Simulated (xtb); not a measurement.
**B₂SiH₅O₂ (charge +1): energy and gradient calculation**

B₂SiH₅O₂, charge +1, computed with GFN2-xTB (xtb 6.7.1).

The geometry is that of the parent species in another charge or spin state. The geometry comes from this level: GFN2-xTB.

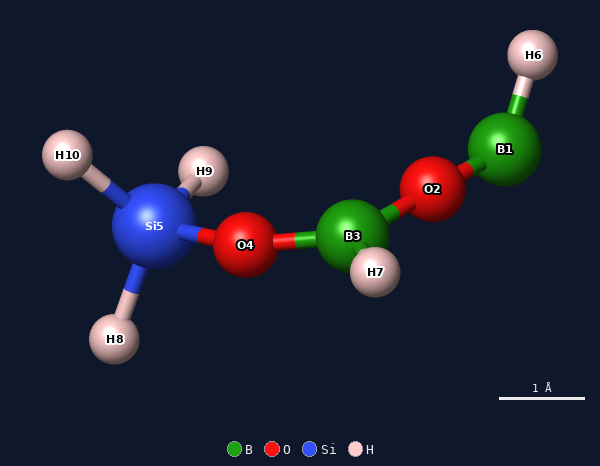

*The structure as given in the input (ball-and-stick view, seen at an oblique angle; atoms are numbered from 1 in the order of the input).*

Bond lengths as drawn: B–H 1.17 to 1.18 Å, B–O 1.27 to 1.35 Å, H–Si 1.46 to 1.47 Å and O–Si 1.61 Å.

**Input file (coord)**
```
$coord angs
    -1.5482800     1.3370900     1.5653000  B
    -0.6525500     1.3456400     0.6643700  O
     0.2202400     1.2513500    -0.3355400  B
     0.6178700     0.0444300    -0.7921500  O
     0.5322800    -1.5612500    -0.7429800  Si
    -1.3794500     1.3596300     2.7236500  H
     0.6399300     2.2286500    -0.8423000  H
     0.0580200    -1.9590700    -2.0688700  H
    -0.3871500    -2.0420900     0.2959600  H
     1.8991000    -2.0043800    -0.4674300  H
$end
```

Command:
```bash
xtb coord --grad --gfn2 -c 1 | tee out.txt
```

**The program's output**
```
* xtb version 6.7.1
   ID    Z sym.   atoms
    1    5 B      1, 3
    2    8 O      2, 4
    3   14 Si     5
    4    1 H      6-10

           -------------------------------------------------
          |                Calculation Setup                |
           -------------------------------------------------

          program call               : xtb coord --grad --gfn2 -c 1
          coordinate file            : coord
          omp threads                :                     1

           -------------------------------------------------
          |                 G F N 2 - x T B                 |
           -------------------------------------------------

      * Hamiltonian:
        H0-scaling (s, p, d)           1.850000    2.230000    2.230000
        zeta-weighting                 0.500000
      * Dispersion:
        s8                             2.700000
        a1                             0.520000
        a2                             5.000000
        s9                             5.000000
      * Repulsion:
        kExp                           1.500000    1.000000
        rExp                           1.000000
      * Coulomb:
        alpha                          2.000000
        third order                    shell-resolved
        anisotropic                    true
        a3                             3.000000
        a5                             4.000000
        cn-shift                       1.200000
        cn-exp                         4.000000
        max-rad                        5.000000

          ...................................................
          :                      SETUP                      :
          :.................................................:
          :  # basis functions                  31          :
          :  # atomic orbitals                  30          :
          :  # shells                           16          :
          :  # electrons                        26          :
          :  max. iterations                   250          :
          :  Hamiltonian                  GFN2-xTB          :
          :  restarted?                      false          :
          :  GBSA solvation                  false          :
          :  PC potential                    false          :
          :  electronic temp.          300.0000000     K    :
          :  accuracy                    1.0000000          :
          :  -> integral cutoff          0.2500000E+02      :
          :  -> integral neglect         0.1000000E-07      :
          :  -> SCF convergence          0.1000000E-05 Eh   :
          :  -> wf. convergence          0.1000000E-03 e    :
          :  Broyden damping             0.4000000          :
          :  net charge                          1          :
          :  unpaired electrons                  0          :
          ...................................................

 iter      E             dE          RMSdq      gap      omega  full diag
   1    -14.5035896 -0.145036E+02  0.120E+01    3.84       0.0  T
   2    -14.5676541 -0.640645E-01  0.757E+00    0.45       1.0  T
   3    -14.5171670  0.504871E-01  0.518E+00    4.36       1.0  T
   4    -14.6971484 -0.179981E+00  0.235E+00    1.85       1.0  T
   5    -14.7026249 -0.547647E-02  0.179E+00    1.37       1.0  T
   6    -14.7068746 -0.424978E-02  0.517E-01    0.76       1.0  T
   7    -14.7065242  0.350444E-03  0.576E-01    0.94       1.0  T
   8    -14.7076525 -0.112827E-02  0.140E-01    0.78       1.0  T
   9    -14.7076402  0.122937E-04  0.139E-01    0.88       1.0  T
  10    -14.7078019 -0.161751E-03  0.327E-02    0.83       1.0  T
  11    -14.7078010  0.963982E-06  0.237E-02    0.81       1.3  T
  12    -14.7078052 -0.426877E-05  0.359E-03    0.82       8.8  T
  13    -14.7078052 -0.761605E-08  0.311E-03    0.82      10.2  T
  14    -14.7078053 -0.769967E-07  0.278E-04    0.82     113.6  T
  15    -14.7078053  0.235955E-09  0.313E-04    0.82     101.0  T

   *** convergence criteria satisfied after 15 iterations ***

         #    Occupation            Energy/Eh            Energy/eV
      -------------------------------------------------------------
         1        2.0000           -0.9624093             -26.1885
       ...           ...                  ...                  ...
         7        2.0000           -0.7254936             -19.7417
         8        2.0000           -0.7090095             -19.2931
         9        2.0000           -0.6940759             -18.8868
        10        2.0000           -0.6906077             -18.7924
        11        2.0000           -0.6306789             -17.1616
        12        2.0000           -0.5752319             -15.6529
        13        2.0000           -0.5742200             -15.6253 (HOMO)
        14        0.0000           -0.5440569             -14.8045 (LUMO)
        15                         -0.4811081             -13.0916
        16                         -0.3882139             -10.5638
        17                         -0.3363314              -9.1520
        18                         -0.3268551              -8.8942
       ...                                ...                  ...
        30                          0.6901986              18.7813
      -------------------------------------------------------------
                  HL-Gap            0.0301630 Eh            0.8208 eV
             Fermi-level           -0.5589978 Eh          -15.2111 eV

 SCC (total)                   0 d,  0 h,  0 min,  0.005 sec
 SCC setup                      ...        0 min,  0.000 sec (  1.377%)
 Dispersion                     ...        0 min,  0.000 sec (  0.715%)
 classical contributions        ...        0 min,  0.000 sec (  0.145%)
 integral evaluation            ...        0 min,  0.001 sec ( 11.850%)
 iterations                     ...        0 min,  0.003 sec ( 62.458%)
 molecular gradient             ...        0 min,  0.001 sec ( 22.113%)
 printout                       ...        0 min,  0.000 sec (  1.123%)

         :::::::::::::::::::::::::::::::::::::::::::::::::::::
         ::                     SUMMARY                     ::
         :::::::::::::::::::::::::::::::::::::::::::::::::::::
         :: total energy             -14.582639784788 Eh    ::
         :: gradient norm              0.178614594213 Eh/a0 ::
         :: HOMO-LUMO gap              0.820778193467 eV    ::
         ::.................................................::
         :: SCC energy               -14.707799703582 Eh    ::
         :: -> isotropic ES            0.163332892849 Eh    ::
         :: -> anisotropic ES         -0.002713978351 Eh    ::
         :: -> anisotropic XC         -0.003563011294 Eh    ::
         :: -> dispersion             -0.004482607836 Eh    ::
         :: repulsion energy           0.125159918793 Eh    ::
         :: add. restraining           0.000000000000 Eh    ::
         :: total charge               1.000000000633 e     ::
         :::::::::::::::::::::::::::::::::::::::::::::::::::::

           -------------------------------------------------
          |                Property Printout                |
           -------------------------------------------------

    * Orbital Energies and Occupations

         #    Occupation            Energy/Eh            Energy/eV
      -------------------------------------------------------------
         1        2.0000           -0.9624093             -26.1885
         2        2.0000           -0.9401991             -25.5841
         3        2.0000           -0.8721076             -23.7313
         4        2.0000           -0.8407996             -22.8793
         5        2.0000           -0.8071981             -21.9650
         6        2.0000           -0.8007782             -21.7903
         7        2.0000           -0.7254936             -19.7417
         8        2.0000           -0.7090095             -19.2931
         9        2.0000           -0.6940759             -18.8868
        10        2.0000           -0.6906077             -18.7924
        11        2.0000           -0.6306789             -17.1616
        12        2.0000           -0.5752319             -15.6529
        13        2.0000           -0.5742200             -15.6253 (HOMO)
        14        0.0000           -0.5440569             -14.8045 (LUMO)
        15                         -0.4811081             -13.0916
        16                         -0.3882139             -10.5638
        17                         -0.3363314              -9.1520
        18                         -0.3268551              -8.8942
        19                         -0.3248182              -8.8388
        20                         -0.1878652              -5.1121
        21                         -0.1599734              -4.3531
        22                         -0.0098189              -0.2672
        23                          0.0861226               2.3435
        24                          0.1463862               3.9834
       ...                                ...                  ...
        30                          0.6901986              18.7813
      -------------------------------------------------------------
                  HL-Gap            0.0301630 Eh            0.8208 eV
             Fermi-level           -0.5589978 Eh          -15.2111 eV

     #   Z          covCN         q      C6AA      α(0)
     1   5          1.730     0.417    32.450    12.004
     2   8          1.577    -0.092    15.771     5.359
     3   5          2.538     0.405    16.736     7.049
     4   8          1.558    -0.329    19.577     5.970
     5  14          3.548     0.523    98.508    19.121
     6   1          0.939     0.132     1.521     1.928
     7   1          0.936     0.018     2.756     2.595
     8   1          0.918    -0.006     3.168     2.784
     9   1          0.917    -0.062     4.392     3.278
    10   1          0.918    -0.008     3.194     2.795

 Mol. C6AA /au·bohr⁶  :       1314.548202
 Mol. C8AA /au·bohr⁸  :      44511.486361
 Mol. α(0) /au        :         62.882423

Wiberg/Mayer (AO) data.
largest (>0.10) Wiberg bond orders for each atom

 ---------------------------------------------------------------------------
     #   Z sym  total        # sym  WBO       # sym  WBO       # sym  WBO
 ---------------------------------------------------------------------------
     1   5      3.154 --     2      1.893     6      0.966
     2   8      2.865 --     1      1.893     3      0.941
     3   5      3.302 --     4      1.327     2      0.941     7      0.922
     4   8      2.496 --     3      1.327     5      0.966
     5  14      3.683 --     4      0.966     9      0.898    10      0.856
                             8      0.853
     6   1      0.979 --     1      0.966
     7   1      1.000 --     3      0.922
     8   1      0.998 --     5      0.853
     9   1      0.996 --     5      0.898
    10   1      0.998 --     5      0.856
 ---------------------------------------------------------------------------

Topologies differ in total number of bonds
Writing topology from bond orders to xtbtopo.mol

molecular dipole:
                 x           y           z       tot (Debye)
 q only:       -1.100       0.912       1.263
   full:       -1.379       1.096       1.158       5.359
molecular quadrupole (traceless):
                xx          xy          yy          xz          yz          zz
 q only:       -3.802      -7.259       3.097      -8.234       9.095       0.706
  q+dip:       -1.056      -7.782       0.284      -7.025       7.890       0.771
   full:       -1.204      -8.331       2.319      -5.987       8.560      -1.115

           -------------------------------------------------
          | TOTAL ENERGY              -14.582639784788 Eh   |
          | GRADIENT NORM               0.178614594213 Eh/α |
          | HOMO-LUMO GAP               0.820778193467 eV   |
           -------------------------------------------------

------------------------------------------------------------------------
------------------------------------------------------------------------
 total:
 *  cpu-time:     0 d,  0 h,  0 min,  0.013 sec
 * ratio c/w:     0.999 speedup
 SCF:
 *  cpu-time:     0 d,  0 h,  0 min,  0.005 sec
 * ratio c/w:     0.997 speedup
```

**Standard error**
```
normal termination of xtb
```

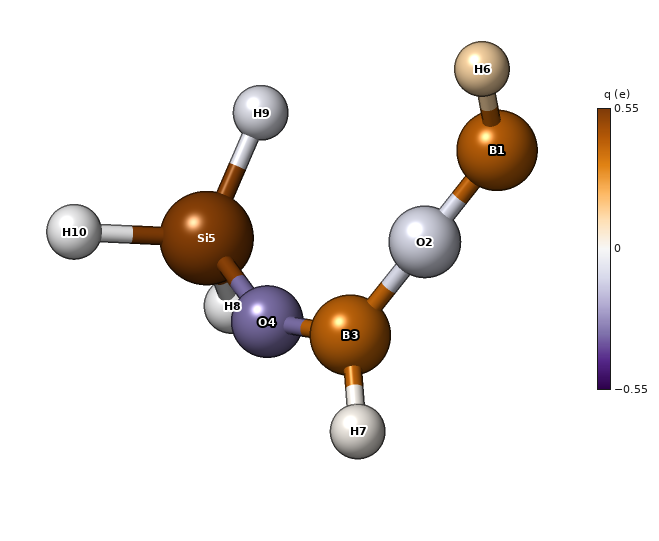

*Mulliken charges, as the colour of each atom (ball-and-stick view, seen at a tilt; atoms are numbered from 1 in the order of the input).*

By element: B +0.41 to +0.42, O −0.33 to −0.09, Si +0.52 and H −0.06 to +0.13 e.

**Summary**

```tsv
quantity	value
outcome	converged
electrons treated	26
total energy	−14.582640 hartree
dispersion energy	−0.004483 hartree
basis functions	31
largest force	5.776 eV/Å
HOMO	−15.63 eV
LUMO	−14.80 eV
hardware	1 thread of Arm Neoverse V1, 24 GiB of memory available, shared host
peak memory	0.07 GiB
```
